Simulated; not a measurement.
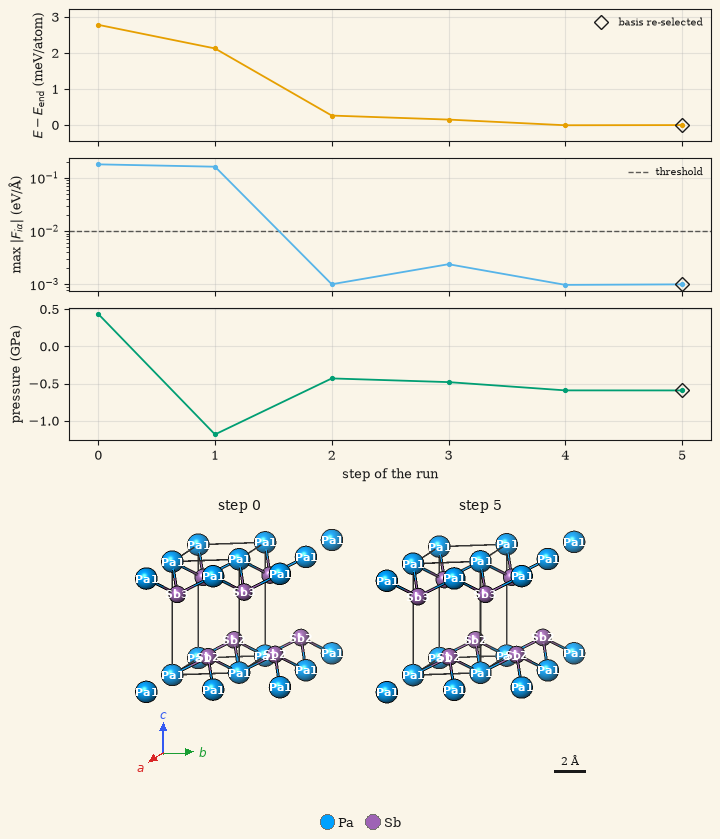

First and last geometry of a relaxation of a crystal of PaSb2 (built on the CdI2 type) (coarse preliminary run), with the history of the run. Style: ball-and-stick. Shown: the cell of the calculation, repeated 2 × 2 × 1 with one cell outlined, slightly off an axis.

Case: volume 44.235 Å^3/atom.

These are results of DFT PBEsol, scalar-relativistic, plane waves, PAW, not measurements.

Input file:
```yaml
crystal:
  lattice:
    - [4.4412241698, 0.0, 0.0]
    - [-2.2206120849, 3.8462129549, 0.0]
    - [0.0, 0.0, 7.7687660431]
  atoms:
    - { symbol: Pa, position: [0.0, 0.0, 0.0], spin: 0.23 }
    - { symbol: Sb, position: [0.3333333333, 0.6666666667, 0.1961745345] }
    - { symbol: Sb, position: [0.6666666667, 0.3333333333, 0.8038254655] }
basis:
  ecutwfc: 420
  ecutrho_ratio: 4
kpoints:
  mp_grid: { grid: [6, 6, 4] }
hamiltonian:
  xc: pbesol
scf:
  occupations: { method: gaussian, width: 0.05 }
output:
  forces: true
  stress: true
  eigenvalues: true
  populations: true
magnetization:
  spin_polarized: true
relax:
  f_tol: 0.01
  max_steps: 40
  cell: { stress_tol: 0.1, fix: [volume] }
```

> Did the run converge, and what did it change?

It converged. The energy falls by 2.8 meV per atom in 4 accepted moves (5 points after the start). The largest force component goes from 0.18 to 0.001 eV/Å. The pressure goes from 0.44 to −0.59 GPa. At 1 point the geometry stayed and the basis and grid were re-selected for the new cell (energy shift of less than 0.05 meV per atom at most each time). The largest moves relative to the cell, 0.033 Å, are those of Sb2 and Sb3. Sb2 goes along +c. Pa stays in place. The drawn cell changes at constant volume: a = b 4.441 → 4.480 Å (+0.9 %), c 7.769 → 7.634 Å (−1.7 %). Among the contacts that change: Pa1–Sb2 2.983 → 3.005 Å. The space group stays P-3m1 (No. 164). The run took of the order of 2.9 core-minutes on a shared host.

```tsv
step	E − E(0), meV/atom	largest force component, eV/Å	pressure, GPa	note
0	0.00	0.1793	0.44	
1	-0.66	0.1620	-1.18	
2	-2.52	0.0010	-0.43	
3	-2.63	0.0024	-0.48	
4	-2.79	0.0010	-0.59	
5	-2.78	0.0010	-0.59	same geometry, new basis
```
